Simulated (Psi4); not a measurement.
## Energy and gradient calculation of C6H10O2 (charge +1) (part 1 of 3)

The run: energy and gradient calculation of C6H10O2, charge +1, multiplicity 2. Method and program: revPBE/def2-SVP, UKS (Psi4 1.11).

The geometry is that of the parent species in another charge or spin state. The geometry comes from this level: PBE0-D4/def2-TZVP.

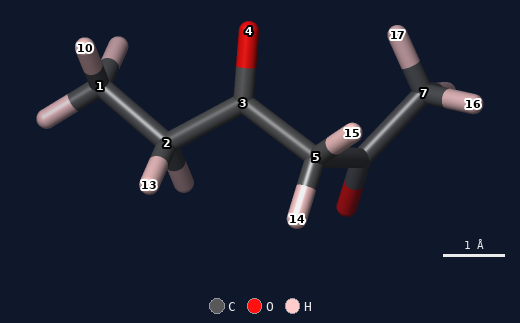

Figure 1. The structure (stick view, seen at a tilt; atoms are numbered from 1 in the order of the input). Bond lengths as drawn: C–C 1.50 to 1.52 Å, C–H 1.09 to 1.10 Å and C–O 1.20 to 1.21 Å.

Input (c6h10o2.json):
```
{
 "schema_name": "qcschema_input",
 "schema_version": 1,
 "molecule": {
  "schema_name": "qcschema_molecule",
  "schema_version": 2,
  "symbols": ["C", "C", "C", "O", "C", "C", "C", "O", "H", "H", "H", "H", "H", "H", "H", "H", "H", "H"],
  "geometry": [5.13185365, -0.37437364, 1.12971607, 3.03960557, 0.70634183, -0.49049731, 0.57043273, 1.0253654, 0.87556681, 0.30906471, 0.63768808, 3.10463105, -1.67314461, 1.77696617, -0.76195647, -2.97019593, -0.65700108, -1.58308027, -4.94477076, -1.66008661, 0.17993972, -2.3508193, -1.71403829, -3.50221053, 4.63049041, -2.24979454, 1.82488962, 5.48111283, 0.81585146, 2.77613996, 6.88217468, -0.52955795, 0.05051238, 2.65958165, -0.45712475, -2.16445451, 3.54856551, 2.56870472, -1.25001604, -1.05376798, 2.78014618, -2.45048345, -2.93997921, 2.93814618, 0.37448703, -6.57532095, -0.38801747, 0.17153044, -4.21123577, -1.67512883, 2.11203351, -5.53368501, -3.54412465, -0.396748],
  "molecular_charge": 1,
  "molecular_multiplicity": 2,
  "fix_symmetry": "c1"
 },
 "driver": "gradient",
 "model": {
  "method": "revpbe",
  "basis": "def2-SVP"
 },
 "keywords": {
  "reference": "uks",
  "puream": true,
  "e_convergence": 1e-09,
  "d_convergence": 1e-08,
  "scf_type": "df",
  "dft_radial_points": 99,
  "dft_spherical_points": 590,
  "maxiter": 100,
  "scf_properties": ["LOWDIN_CHARGES", "MAYER_INDICES", "MULLIKEN_CHARGES"]
 }
}
```

Hardware: 1 thread of Intel Xeon @ 2.50GHz (Skylake/Cascade Lake), 12 GiB of memory available, shared host.

Launch command:
```bash
psi4 --qcschema c6h10o2.json -n 1 --memory 2200MB
```

What the program printed:
```
Psi4 1.11 release

gradient() will perform analytic gradient computation.

   => Loading Basis Set <=

    Name: DEF2-SVP
    Role: ORBITAL
    Keyword: BASIS

         ---------------------------------------------------------
                                   SCF
                              UKS Reference
                        1 Threads,   2098 MiB Core
         ---------------------------------------------------------

  ==> Geometry <==

    Molecular point group: c1
    Full point group: C1

    Geometry (in Bohr), charge = 1, multiplicity = 2:

       Center              X                  Y                   Z               Mass
    ------------   -----------------  -----------------  -----------------  -----------------
         C            5.481660435045    -0.311705301245     1.244620226948    12.000000000000
         C            3.389412355045     0.769010168755    -0.375593153052    12.000000000000
         C            0.920239515045     1.088033738755     0.990470966948    12.000000000000
         O            0.658871495045     0.700356418755     3.219535206948    15.994914619570
         C           -1.323337824955     1.839634508755    -0.647052313052    12.000000000000
         C           -2.620389144955    -0.594332741245    -1.468176113052    12.000000000000
         C           -4.594963974955    -1.597418271245     0.294843876948    12.000000000000
         O           -2.001012514955    -1.651369951245    -3.387306373052    15.994914619570
         H            4.980297195045    -2.187126201245     1.939793776948     1.007825032230
         H            5.830919615045     0.878519798755     2.891044116948     1.007825032230
         H            7.231981465045    -0.466889611245     0.165416536948     1.007825032230
         H            3.009388435045    -0.394456411245    -2.049550353052     1.007825032230
         H            3.898372295045     2.631373058755    -1.135111883052     1.007825032230
         H           -0.703961194955     2.842814518755    -2.335579293052     1.007825032230
         H           -2.590172424955     3.000814518755     0.489391186948     1.007825032230
         H           -6.225514164955    -0.325349131245     0.286434596948     1.007825032230
         H           -3.861428984955    -1.612460491245     2.226937666948     1.007825032230
         H           -5.183878224955    -3.481456311245    -0.281843843052     1.007825032230

  Running in c1 symmetry.

  Rotational constants: A =      0.11812  B =      0.04196  C =      0.03646 [cm^-1]
  Rotational constants: A =   3541.29787  B =   1258.07764  C =   1092.93427 [MHz]
  Nuclear repulsion =  373.195529283237477

  Charge       = 1
  Multiplicity = 2
  Electrons    = 61
  Nalpha       = 31
  Nbeta        = 30

  ==> Algorithm <==

  SCF Algorithm Type is DF.
  DIIS enabled.
  MOM disabled.
  Fractional occupation disabled.
  Guess Type is SAD.
  Energy threshold   = 1.00e-09
  Density threshold  = 1.00e-08
  Integral threshold = 1.00e-12

  ==> Primary Basis <==

  Basis Set: DEF2-SVP
    Blend: DEF2-SVP
    Number of shells: 78
    Number of basis functions: 162
    Number of Cartesian functions: 170
    Spherical Harmonics?: true
    Max angular momentum: 2

  ==> DFT Potential <==

   => LibXC <=

    Version 7.1.2

   => Composite Functional: REVPBE <=

    revPBE GGA Exchange-Correlation Functional

    Deriv               =              1
    GGA                 =           TRUE
    Meta                =          FALSE

    Exchange Hybrid     =          FALSE
    MP2 Hybrid          =          FALSE

   => Exchange Functionals <=

    1.0000   XC_GGA_X_PBE_R

   => Correlation Functionals <=

    1.0000     XC_GGA_C_PBE

   => LibXC Density Thresholds  <==

    XC_GGA_C_PBE:  1.00E-12
    XC_GGA_X_PBE_R:  1.00E-15

   => Molecular Quadrature <=

    Radial Scheme          =       TREUTLER
    Pruning Scheme         =           NONE
    Nuclear Scheme         =       TREUTLER

    Blocking Scheme        =         OCTREE
    BS radius alpha        =              1
    Pruning alpha          =              1
    Radial Points          =             99
    Spherical Points       =            590
    Total Points           =         973258
    Total Blocks           =           6607
    Max Points             =            256
    Max Functions          =            155
    Weights Tolerance      =       1.00E-15

   => Loading Basis Set <=

    Name: (DEF2-SVP AUX)
    Role: JKFIT
    Keyword: DF_BASIS_SCF

  ==> Integral Setup <==

  DFHelper Memory: AOs need 0.152 GiB; user supplied 0.152 GiB.
  SCF_SUBTYPE=INCORE selected. In-core MEM_DF algorithm will be used.
  Using in-core AOs.

  ==> MemDFJK: Density-Fitted J/K Matrices <==

    J tasked:                   Yes
    K tasked:                    No
    wK tasked:                   No
    Memory [MiB]:               155
    Algorithm:                 Core
    Schwarz Cutoff:           1E-12
    Mask sparsity (%):       7.7275
    Fitting Condition:        1E-10

   => Auxiliary Basis Set <=

  Basis Set: (DEF2-SVP AUX)
    Blend: DEF2-UNIVERSAL-JKFIT
    Number of shells: 260
    Number of basis functions: 784
    Number of Cartesian functions: 920
    Spherical Harmonics?: true
    Max angular momentum: 4

  Cached 33.3% of DFT collocation blocks in 1.006 [GiB].

  Minimum eigenvalue in the overlap matrix is 1.7057810445E-03.
  Reciprocal condition number of the overlap matrix is 2.6815295749E-04.
    Using symmetric orthogonalization.

  ==> Pre-Iterations <==

  SCF Guess: Superposition of Atomic Densities via on-the-fly atomic UHF (no occupation information).

   -------------------------
    Irrep   Nso     Nmo
   -------------------------
     A        162     162
   -------------------------
    Total     162     162
   -------------------------

  ==> Iterations <==

                           Total Energy        Delta E     RMS |[F,P]|

   @DF-UKS iter SAD:  -384.02581108527636   -3.84026e+02   0.00000e+00
   @DF-UKS iter   1:  -383.84008857016045    1.85723e-01   6.31033e-03 DIIS/ADIIS
   @DF-UKS iter   2:  -382.87432814232147    9.65760e-01   9.34949e-03 DIIS/ADIIS
   @DF-UKS iter   3:  -384.11144743075181   -1.23712e+00   4.44221e-03 DIIS/ADIIS
   @DF-UKS iter   4:  -384.17955489944939   -6.81075e-02   3.86018e-03 DIIS/ADIIS
   @DF-UKS iter   5:  -384.30745187652974   -1.27897e-01   2.36593e-03 DIIS/ADIIS
   @DF-UKS iter   6:  -384.31841020551894   -1.09583e-02   2.15497e-03 DIIS/ADIIS
   @DF-UKS iter   7:  -384.39269790651667   -7.42877e-02   4.52469e-04 DIIS/ADIIS
   @DF-UKS iter   8:  -384.38449032190630    8.20758e-03   7.97045e-04 DIIS/ADIIS
   @DF-UKS iter   9:  -384.39614485653772   -1.16545e-02   1.00055e-04 DIIS/ADIIS
   @DF-UKS iter  10:  -384.39609737178120    4.74848e-05   1.06648e-04 DIIS/ADIIS
   @DF-UKS iter  11:  -384.39622350974804   -1.26138e-04   6.16138e-05 DIIS
   @DF-UKS iter  12:  -384.39625584311744   -3.23334e-05   4.25088e-05 DIIS
   @DF-UKS iter  13:  -384.39628060275231   -2.47596e-05   1.90801e-05 DIIS
   @DF-UKS iter  14:  -384.39628438881869   -3.78607e-06   1.18745e-05 DIIS
   @DF-UKS iter  15:  -384.39628598516140   -1.59634e-06   6.71742e-06 DIIS
   @DF-UKS iter  16:  -384.39628670058431   -7.15423e-07   1.58301e-06 DIIS
   @DF-UKS iter  17:  -384.39628674331232   -4.27280e-08   1.34000e-07 DIIS
   @DF-UKS iter  18:  -384.39628674338849   -7.61702e-11   1.03569e-07 DIIS
   @DF-UKS iter  19:  -384.39628674358636   -1.97872e-10   2.81997e-08 DIIS
   @DF-UKS iter  20:  -384.39628674359534   -8.98126e-12   2.03879e-08 DIIS
   @DF-UKS iter  21:  -384.39628674360239   -7.04858e-12   2.82680e-09 DIIS
  Energy and wave function converged.

  ==> Post-Iterations <==

   Electrons on quadrature grid:
      Nalpha   =   30.9999982988 ; deviation = -1.701e-06
      Nbeta    =   29.9999982717 ; deviation = -1.728e-06
      Ntotal   =   60.9999965706 ; deviation = -3.429e-06

   @Spin Contamination Metric:   4.505864015E-03
   @S^2 Expected:                7.500000000E-01
   @S^2 Observed:                7.545058640E-01
   @S   Expected:                5.000000000E-01
   @S   Observed:                5.000000000E-01

    Orbital Energies [Eh]
    ---------------------

    Alpha Occupied:

       1A    -19.034032     2A    -19.032691     3A    -10.229180
       4A    -10.227538     5A    -10.155647     6A    -10.115695
       7A    -10.109763     8A    -10.057959     9A     -1.212549
      10A     -1.207295    11A     -0.947730    12A     -0.897993
      13A     -0.859745    14A     -0.767270    15A     -0.710129
      16A     -0.683135    17A     -0.655258    18A     -0.651381
      19A     -0.634928    20A     -0.615174    21A     -0.601670
      22A     -0.591661    23A     -0.571967    24A     -0.554584
      25A     -0.540343    26A     -0.536581    27A     -0.512173
      28A     -0.492559    29A     -0.474819    30A     -0.465583
      31A     -0.458179

    Alpha Virtual:

      32A     -0.300357    33A     -0.255538    34A     -0.128047
      35A     -0.110512    36A     -0.094528    37A     -0.079552
      38A     -0.073651    39A     -0.062687    40A     -0.051949
      41A     -0.046670    42A     -0.043688    43A     -0.021132
      44A     -0.005573    45A     -0.001498    46A      0.011765
      47A      0.029990    48A      0.052583    49A      0.069732
      50A      0.098544    51A      0.206966    52A      0.215936
      53A      0.223276    54A      0.234711    55A      0.243840
      56A      0.253638    57A      0.270903    58A      0.304467
      59A      0.320925    60A      0.337757    61A      0.353267
      62A      0.371982    63A      0.380610    64A      0.393256
      65A      0.416051    66A      0.418807    67A      0.428423
      68A      0.440720    69A      0.444496    70A      0.451706
      71A      0.456529    72A      0.462465    73A      0.479553
      74A      0.488387    75A      0.501778    76A      0.502386
      77A      0.513017    78A      0.519442    79A      0.577631
      80A      0.619718    81A      0.656980    82A      0.663465
      83A      0.692410    84A      0.761296    85A      0.774731
      86A      0.799874    87A      0.847504    88A      0.861762
      89A      0.882423    90A      0.899837    91A      0.957755
      92A      1.015950    93A      1.064347    94A      1.070023
      95A      1.110735    96A      1.126804    97A      1.190684
      98A      1.270859    99A      1.287229   100A      1.319758
     101A      1.324702   102A      1.329553   103A      1.340282
     104A      1.366208   105A      1.379390   106A      1.398555
     107A      1.464905   108A      1.488483   109A      1.496767
     110A      1.507908   111A      1.527093   112A      1.533388
     113A      1.543242   114A      1.546279   115A      1.578647
     116A      1.605478   117A      1.616717   118A      1.632679
     119A      1.671530   120A      1.693510   121A      1.703555
     122A      1.725784   123A      1.747117   124A      1.757273
     125A      1.794876   126A      1.802541   127A      1.840755
     128A      1.895094   129A      1.954931   130A      2.026061
     131A      2.050376   132A      2.066095   133A      2.110936
     134A      2.147570   135A      2.161537   136A      2.184603
     137A      2.193993   138A      2.233825   139A      2.272381
     140A      2.293075   141A      2.311241   142A      2.336361
     143A      2.351089   144A      2.393009   145A      2.423956
     146A      2.462922   147A      2.506966   148A      2.552319
     149A      2.562929   150A      2.608475   151A      2.655475
     152A      2.682795   153A      2.691390   154A      2.736204
     155A      2.755783   156A      2.789508   157A      2.833474
     158A      2.845537   159A      3.043767   160A      3.062071
     161A      3.282866   162A      3.289036

    Beta Occupied:

       1A    -19.026101     2A    -19.024723     3A    -10.229561
       4A    -10.227781     5A    -10.152913     6A    -10.114377
       7A    -10.108605     8A    -10.057878     9A     -1.199351
      10A     -1.193542    11A     -0.940462    12A     -0.893482
      13A     -0.855086    14A     -0.763405    15A     -0.701280
      16A     -0.678682    17A     -0.648455    18A     -0.642799
      19A     -0.628415    20A     -0.603907    21A     -0.598540
      22A     -0.586453    23A     -0.567170    24A     -0.549753
      25A     -0.537912    26A     -0.531855    27A     -0.507978
      28A     -0.488455    29A     -0.474225    30A     -0.439251

    Beta Virtual:

      31A     -0.426383    32A     -0.295855    33A     -0.253789
      34A     -0.126578    35A     -0.109389    36A     -0.092936
      37A     -0.078295    38A     -0.072198    39A     -0.060853
      40A     -0.050799    41A     -0.045041    42A     -0.042151
      43A     -0.018701    44A     -0.004970    45A      0.001375
      46A      0.014222    47A      0.032857    48A      0.056933
      49A      0.073070    50A      0.101762    51A      0.209894
      52A      0.216611    53A      0.225086    54A      0.236432
      55A      0.247297    56A      0.257834    57A      0.275013
      58A      0.304910    59A      0.323311    60A      0.340374
      61A      0.356321    62A      0.374906    63A      0.383605
      64A      0.396357    65A      0.418423    66A      0.422427
      67A      0.431129    68A      0.442467    69A      0.446754
      70A      0.453468    71A      0.458266    72A      0.464007
      73A      0.481912    74A      0.489498    75A      0.502303
      76A      0.504583    77A      0.515602    78A      0.520373
      79A      0.579362    80A      0.622729    81A      0.661614
      82A      0.667923    83A      0.695438    84A      0.768617
      85A      0.780758    86A      0.805059    87A      0.852094
      88A      0.863839    89A      0.891186    90A      0.913399
      91A      0.971765    92A      1.018553    93A      1.066842
      94A      1.074130    95A      1.114858    96A      1.127483
      97A      1.195408    98A      1.271342    99A      1.290351
     100A      1.321515   101A      1.325628   102A      1.331591
     103A      1.341959   104A      1.370197   105A      1.382425
     106A      1.401503   107A      1.470578   108A      1.491408
     109A      1.500028   110A      1.510525   111A      1.528463
     112A      1.534464   113A      1.544599   114A      1.547891
     115A      1.579303   116A      1.607057   117A      1.618698
     118A      1.634228   119A      1.673130   120A      1.696694
     121A      1.705289   122A      1.727881   123A      1.748921
     124A      1.758942   125A      1.796120   126A      1.805648
     127A      1.843350   128A      1.898528   129A      1.963595
     130A      2.030591   131A      2.053844   132A      2.069550
     133A      2.113783   134A      2.151981   135A      2.166072
     136A      2.187990   137A      2.202805   138A      2.242702
     139A      2.276848   140A      2.309881   141A      2.329317
     142A      2.347469   143A      2.371569   144A      2.409781
     145A      2.431970   146A      2.468641   147A      2.513092
     148A      2.557393   149A      2.568392   150A      2.612379
     151A      2.658237   152A      2.684510   153A      2.694168
     154A      2.738775   155A      2.757238   156A      2.790921
     157A      2.837537   158A      2.850760   159A      3.059805
     160A      3.078968   161A      3.292941   162A      3.299234

    Final Occupation by Irrep:
              A
    DOCC [    30 ]
    SOCC [     1 ]
    NA   [    31 ]
    NB   [    30 ]

  @DF-UKS Final Energy:  -384.39628674360239

   => Energetics <=

    Nuclear Repulsion Energy =            373.1955292832374766
    One-Electron Energy =               -1248.4019132837984216
    Two-Electron Energy =                 543.7612861242694180
    DFT Exchange-Correlation Energy =     -52.9511888673107904
    Empirical Dispersion Energy =           0.0000000000000000
    VV10 Nonlocal Energy =                  0.0000000000000000
    Total Energy =                       -384.3962867436023885

  UHF NO Occupations:
  HONO-2 :   29  A 1.9997636
  HONO-1 :   30  A 1.9984829
  HONO-0 :   31  A 1.0000000
  LUNO+0 :   32  A 0.0015171
  LUNO+1 :   33  A 0.0002364
  LUNO+2 :   34  A 0.0001687
  LUNO+3 :   35  A 0.0000747

Computation Completed

Properties will be evaluated at   0.000000,   0.000000,   0.000000 [a0]

Properties computed using the SCF density matrix

 Multipole Moments:

 ------------------------------------------------------------------------------------
     Multipole            Electronic (a.u.)      Nuclear  (a.u.)        Total (a.u.)
```
